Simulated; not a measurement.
SiH₄O: several calculations on one system

## 1. Relaxation

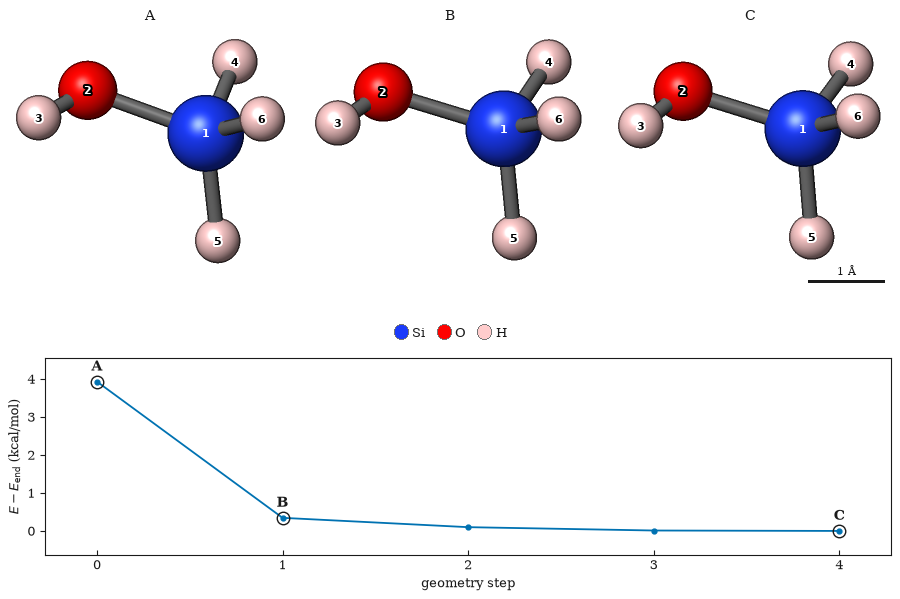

Frames of a relaxation of SiH₄O, marked on the history of the run. A ball-and-stick model, seen from a free direction.

The run was meant to prepare an end point of a later path (reaction) calculation, from a guessed geometry; whether the relaxed structure still is that end point isn't judged here.

Computed with RKS r2SCANh/def2-SVP. Set-up: no spin polarisation; force threshold 0.03 eV/Å; at most 50 steps.

> Describe the path.

H4 moves most after the best rigid fit: 0.22 Å. By element the largest moves are H 0.22 Å, Si 0.08 Å, O 0.07 Å. Among the contacts that change: Si1–H4 1.454 → 1.483 Å. Among the angles between lasting bonds that change: O2–Si1–H4 92.2° → 106.3°, Si1–O2–H3 121.2° → 117.3°, H4–Si1–H6 113.2° → 109.4°. Over 4 geometry steps the energy falls by 3.93 kcal/mol. The largest force component goes from 1 to 0.0099 eV/Å. From step 0 to 1: H4 moves most (0.19 Å), energy −3.58 kcal/mol. From step 1 to 4: H3 moves most (0.05 Å), energy −0.35 kcal/mol.

```tsv
step	E − E(0), kcal/mol	largest force component, eV/Å
0	0.00	1.0340
1	-3.58	0.3412
2	-3.83	0.1990
3	-3.92	0.0692
4	-3.93	0.0099
```

## 2. Relaxation

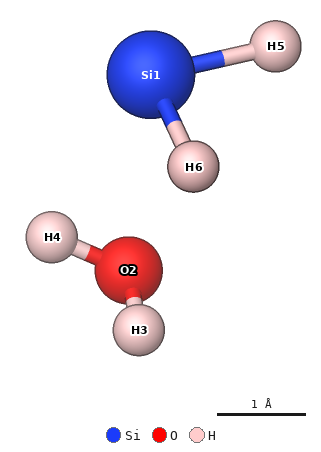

SiH4O, before the relaxation. Style: ball-and-stick. Shown from a free direction.

The run was meant to prepare an end point of a later path (reaction) calculation, from a guessed geometry; whether the relaxed structure still is that end point isn't judged here.

Computed with an electronic-structure code, RKS r2SCANh/def2-SVP.

The input:
```yaml
crystal:
  periodic: [false, false, false]
  atoms:
    - { symbol: Si, position_ang: [-0.120616, 0.081875, -0.918938] }
    - { symbol: O, position_ang: [1.152743, 0.195728, 1.633602] }
    - { symbol: H, position_ang: [0.743199, -0.599206, 1.999487] }
    - { symbol: H, position_ang: [1.766289, -0.158429, 0.95199] }
    - { symbol: H, position_ang: [-1.126312, 1.181062, -0.599561] }
    - { symbol: H, position_ang: [-0.994803, -0.98243, -0.24798] }
basis:
  gaussian: { orbitals: def2-SVP }
hamiltonian:
  xc: r2scanh
relax:
  f_tol: 0.03
  max_steps: 50
```

Command:
```bash
dft run input.yaml --threads 1 --pin off --max-ram 2048MiB --backend cpu --events-out ev --progress --plain --runs-dir out
```

**Where does the relaxation end?**

The energy falls by 53.3 kJ/mol in 7 geometry steps. Largest force component: 1.2 eV/Å at the start, 0.022 eV/Å at the end. The largest move after the best rigid fit is that of O2, 0.57 Å. By element the largest moves are O 0.57 Å, H 0.52 Å, Si 0.22 Å. Among the contacts that change: Si1–O2 2.855 → 2.069 Å, O2–H4 0.983 → 0.966 Å, Si1–H6 1.532 → 1.539 Å, Si1–H5 1.524 → 1.528 Å. Bond angles that change, for instance: H3–O2–H4 103.3° → 106.9°. Cost: 12 s on 1 thread of Arm Neoverse V2, on a shared host, peak memory 0.11 GiB.

The structure at the end:

```xyz
6

Si    0.0074    0.1225   -0.7396
O     0.9690    0.1580    1.0915
H     0.4340   -0.2354    1.7932
H     1.7957   -0.3396    1.0569
H    -1.0013    1.1082   -0.1521
H    -0.7843   -1.0950   -0.2312
```

The end point in the same view:

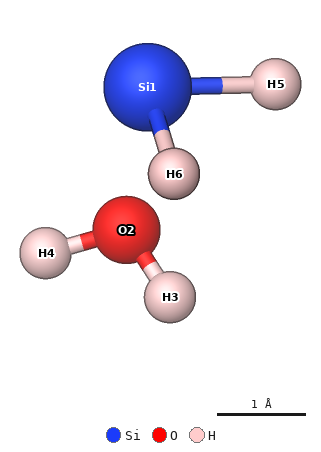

Limits of the set-up: the start holds two separate molecules, 2.7 Å apart at their closest, whose relative position is a soft coordinate and is computed without a dispersion correction.

## 3. Path

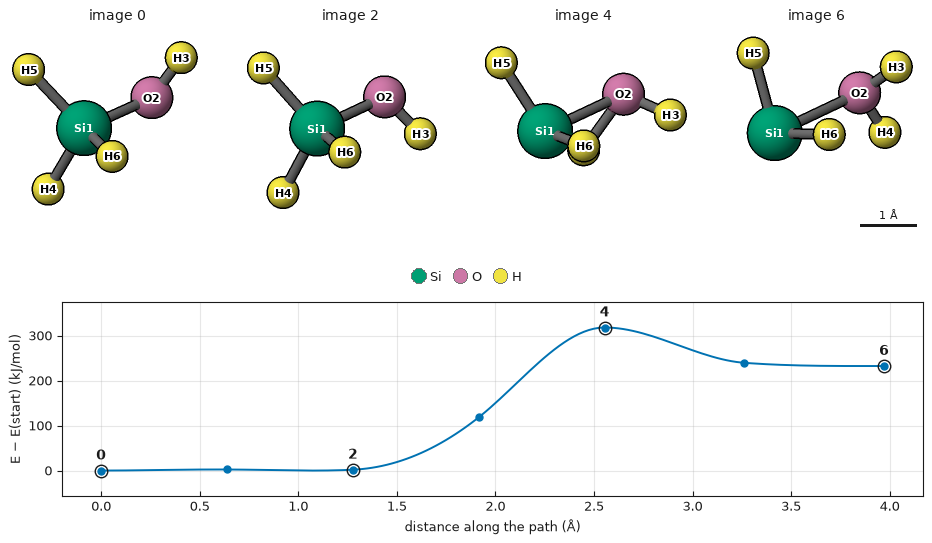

NEB run on SiH$_{4}$O. Images are numbered from 0 (start) to 6 (end). The picture is a ball-and-stick view, seen from a free direction.

Method: RKS r2SCANh/def2-SVP. Settings: 5 movable images; climbing image; force threshold 0.05 eV/Å; iteration limit 60; starting path through a guess of the saddle point.

### Read off the barrier and say what moves.

The energy climbs by 317.9 kJ/mol to image 4 and then falls by 85.6 kJ/mol, so the end point sits at +232.3 kJ/mol. A hydrogen atom shifts from one atom to another. Breaking: Si1–H4 (1.48 → 1.62 at the top → 2.58 Å). Forming: O2–H4 (2.52 → 1.28 at the top → 0.97 Å). The band converged in 16 iterations, with a climbing image at the top.
